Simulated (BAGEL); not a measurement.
# GaAsH4 (SMILES [GaH2][AsH2]): RI-MP2/def2-TZVP (density fitting with qzvpp-jkfit)

What is the energy change on altering one bond length of GaAsH4 at RI-MP2/def2-TZVP (density fitting with qzvpp-jkfit)? 

The results are computed with BAGEL 1.2.2.

6 further runs of the same task are left out: 3 that didn't finish, 3 set aside as unsound or not needed.

### Step 1. The structure to begin with

The species is GaAsH4 (6 atoms), meant as a singlet with charge 0. As SMILES, `[GaH2][AsH2]`. Geometry: a GFN2-xTB relaxation, a rough one for these elements and not checked as a minimum.

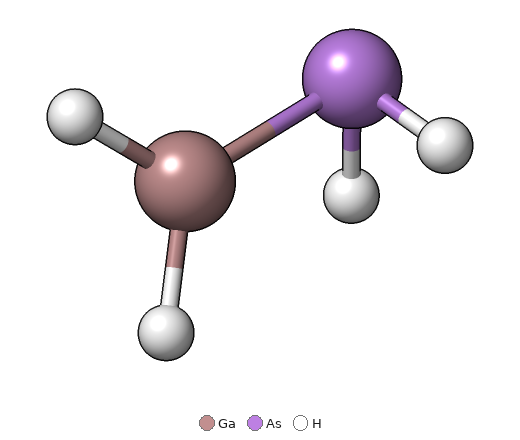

Viewed from a chosen angle; gallium pink, arsenic purple, hydrogen white.

### Step 2. The energy at RI-MP2/def2-TZVP (density fitting with qzvpp-jkfit)

Contents of input.json:

```json
{ "bagel" : [

{
  "title" : "molecule",
  "basis" : "def2-tzvp.json",
  "df_basis" : "qzvpp-jkfit",
  "angstrom" : true,
  "geometry" : [
    { "atom" : "Ga", "xyz" : [      -0.464760,      -0.770390,      -0.271560 ] },
    { "atom" : "As", "xyz" : [       0.369240,       1.500550,      -0.427600 ] },
    { "atom" : "H", "xyz" : [       0.116920,      -1.888760,       0.729810 ] },
    { "atom" : "H", "xyz" : [      -1.665560,      -1.457060,      -1.093730 ] },
    { "atom" : "H", "xyz" : [       1.693460,       0.952870,       0.046150 ] },
    { "atom" : "H", "xyz" : [      -0.049290,       1.662800,       1.016930 ] }
  ]
},

{
  "title" : "hf"
},

{
  "title" : "mp2",
  "ncore" : 18
}

]}
```

The basis set def2-TZVP is read from a file made from the Basis Set Exchange's data (not shown).

The run is started by

```sh
$ BAGEL_NUM_THREADS=1 BAGEL input.json > input.out
```

The program printed:

```text
* using 1 threads per process

  ===============================================================
  ===============================================================

  *** Geometry ***

  { "atom" : "Ga", "xyz" : [     -0.878269,     -1.455826,     -0.513174 ] },
  { "atom" : "As", "xyz" : [      0.697762,      2.835629,     -0.808047 ] },
  { "atom" : "H", "xyz" : [      0.220947,     -3.569239,      1.379141 ] },
  { "atom" : "H", "xyz" : [     -3.147452,     -2.753444,     -2.066850 ] },
  { "atom" : "H", "xyz" : [      3.200176,      1.800663,      0.087211 ] },
  { "atom" : "H", "xyz" : [     -0.093145,      3.142237,      1.921719 ] },

  Number of auxiliary basis functions:      604

  Since a DF basis is specified, we compute 2- and 3-index integrals:
    o Being stored without compression. Storage requirement is 0.070 GB

  Number of basis functions:      120
  Number of electrons      :       68

    * METHOD: MOLECULE                             0.41

  *** RHF ***

  === Nuclear Repulsion ===
   289.2561489135

      * DIIS with orbital gradients will be used.

  === RHF iteration (def2-tzvp.json) ===
      0      -4159.72103285          0.00591474           0.16
      1      -4159.75551415          0.00250036           0.16
      2      -4159.75994061          0.00126628           0.16
      3      -4159.76128135          0.00025943           0.16
      4      -4159.76135270          0.00007344           0.16
      5      -4159.76136186          0.00002164           0.16
      6      -4159.76136246          0.00000985           0.16
      7      -4159.76136254          0.00000236           0.16
      8      -4159.76136255          0.00000085           0.16
      9      -4159.76136255          0.00000050           0.16
     10      -4159.76136255          0.00000015           0.16
     11      -4159.76136255          0.00000005           0.16
     12      -4159.76136255          0.00000002           0.16
     13      -4159.76136255          0.00000001           0.16
     14      -4159.76136255          0.00000000           0.16
    * SCF iteration converged.

    * Permanent dipole moment:
           (   -0.084719,    -0.123954,    -0.050293) a.u.

    * METHOD: HF                                   2.75

  *** RHF ***

  === Nuclear Repulsion ===
   289.2561489135

      * DIIS with orbital gradients will be used.

  === RHF iteration (def2-tzvp.json) ===
      0      -4159.76136255          0.00000000           0.15
    * SCF iteration converged.

    * Permanent dipole moment:
           (   -0.084719,    -0.123954,    -0.050293) a.u.

  === DF-MP2 calculation ===

    * freezing 18 orbitals
    * 3-index integral transformation done
    * assembly done

      MP2 correlation energy:   -0.4951238158      0.09

      MP2 total energy:       -4160.2564863705

    * METHOD: MP2                                  0.42

  ===============================================================
```

Wall time 3.9 s (1 thread of Arm Neoverse V2, shared host); peak memory 0.22 GiB.

### Step 3. The distorted shape at the same level

Contents of mp2.json:

```json
{ "bagel" : [

{
  "title" : "molecule",
  "basis" : "def2-tzvp.json",
  "df_basis" : "qzvpp-jkfit",
  "angstrom" : true,
  "geometry" : [
    { "atom" : "Ga", "xyz" : [   -2.053794,   -0.113186,   -0.840049 ] },
    { "atom" : "As", "xyz" : [   -1.219794,    2.157754,   -0.996089 ] },
    { "atom" : "H", "xyz" : [   -1.472114,   -1.231556,    0.161321 ] },
    { "atom" : "H", "xyz" : [   -3.254594,   -0.799856,   -1.662219 ] },
    { "atom" : "H", "xyz" : [    1.693460,    0.952870,    0.046150 ] },
    { "atom" : "H", "xyz" : [   -1.638324,    2.320004,    0.448441 ] }
  ]
},
{
  "title" : "hf"
},
{
  "title" : "mp2",
  "ncore" : 18
}

]}
```

The basis set def2-TZVP is read from a file made from the Basis Set Exchange's data (not shown).

The run is started by

```sh
$ BAGEL_NUM_THREADS=1 BAGEL mp2.json > mp2.out
```

The program printed:

```text
* using 1 threads per process

  ===============================================================
  ===============================================================

  *** Geometry ***

  { "atom" : "Ga", "xyz" : [     -3.881108,     -0.213891,     -1.587463 ] },
  { "atom" : "As", "xyz" : [     -2.305077,      4.077564,     -1.882335 ] },
  { "atom" : "H", "xyz" : [     -2.781892,     -2.327304,      0.304853 ] },
  { "atom" : "H", "xyz" : [     -6.150291,     -1.511509,     -3.141139 ] },
  { "atom" : "H", "xyz" : [      3.200176,      1.800663,      0.087211 ] },
  { "atom" : "H", "xyz" : [     -3.095984,      4.384172,      0.847431 ] },

  Number of auxiliary basis functions:      604

  Since a DF basis is specified, we compute 2- and 3-index integrals:
    o Being stored without compression. Storage requirement is 0.070 GB

  Number of basis functions:      120
  Number of electrons      :       68

    * METHOD: MOLECULE                             0.41

  *** RHF ***

  === Nuclear Repulsion ===
   280.9968199013

      * DIIS with orbital gradients will be used.

  === RHF iteration (def2-tzvp.json) ===
      0      -4159.53642892          0.00545842           0.16
      1      -4159.57219748          0.00266772           0.16
      2      -4159.57837620          0.00119519           0.16
      3      -4159.58021573          0.00033183           0.16
      4      -4159.58034251          0.00009999           0.16
      5      -4159.58037082          0.00004240           0.16
      6      -4159.58037580          0.00002069           0.16
      7      -4159.58037711          0.00001067           0.16
      8      -4159.58037762          0.00000626           0.16
      9      -4159.58037776          0.00000222           0.16
     10      -4159.58037778          0.00000129           0.16
     11      -4159.58037778          0.00000056           0.16
     12      -4159.58037778          0.00000015           0.16
     13      -4159.58037778          0.00000008           0.16
     14      -4159.58037778          0.00000004           0.16
     15      -4159.58037778          0.00000001           0.16
     16      -4159.58037778          0.00000000           0.16
    * SCF iteration converged.

    * Permanent dipole moment:
           (    1.297240,    -0.435635,     0.310882) a.u.

    * METHOD: HF                                   3.07

  *** RHF ***

  === Nuclear Repulsion ===
   280.9968199013

      * DIIS with orbital gradients will be used.

  === RHF iteration (def2-tzvp.json) ===
      0      -4159.58037778          0.00000000           0.15
    * SCF iteration converged.

    * Permanent dipole moment:
           (    1.297240,    -0.435635,     0.310883) a.u.

  === DF-MP2 calculation ===

    * freezing 18 orbitals
    * 3-index integral transformation done
    * assembly done

      MP2 correlation energy:   -0.5173179133      0.09

      MP2 total energy:       -4160.0976956980

    * METHOD: MP2                                  0.42

  ===============================================================
```

Wall time 4.2 s (1 thread of Arm Neoverse V2, shared host); peak memory 0.22 GiB.

### Step 4. Results

Level: RI-MP2/def2-TZVP (density fitting with qzvpp-jkfit), 18 core orbitals frozen.

| quantity | value |
| --- | --- |
| first shape: total energy | -4160.25649 Eh |
| first shape: correlation energy (18 core orbitals frozen) | -495.1 mEh |
| distorted shape: total energy | -4160.09770 Eh |
| distorted shape: correlation energy (18 core orbitals frozen) | -517.3 mEh |
| energy change with the As2–H5 bond stretched from 1.509 to 3.320 Å | 4.321 eV |

**Reading.** One bond (distorted shape) is far stretched, which a spin-restricted single reference describes badly; perturbation theory on it can break down and give far too much correlation. With the As2–H5 bond stretched from 1.509 to 3.320 Å the energy rises by 4.32 eV (100 kcal/mol). The first shape isn't relaxed at this level, so the change isn't measured from a minimum. A restricted reference can't describe the breaking bond well at this length.
